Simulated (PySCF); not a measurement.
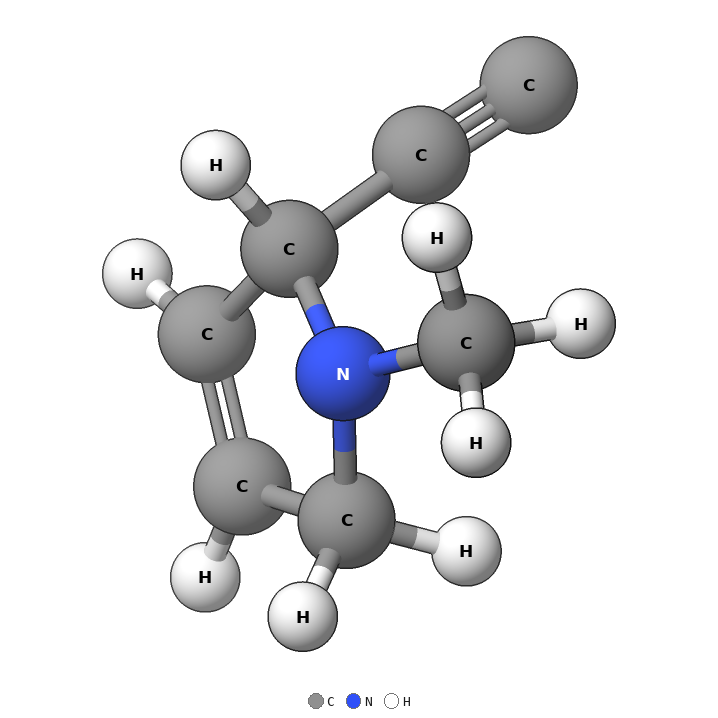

State: neutral, doublet. Computed geometry: GFN2-xTB optimisation. No frequency run is at hand to confirm it as a minimum. Level of theory: UKS B3LYP, pcH-1 on C H N, non-relativistic (PySCF 2.14.0).

Computed properties:

The species is C7H8N (`[C]#C[C@H]1C=CCN1C`).
- ⟨S²⟩ of the determinant: 0.763
- isotropic g value: 2.00253

Cost: the PySCF run behind this (16 atoms in its input) took 60 s of wall time on one thread of AMD EPYC 9B14, with a peak memory of 0.98 GiB. The host was shared, so the time is rough.
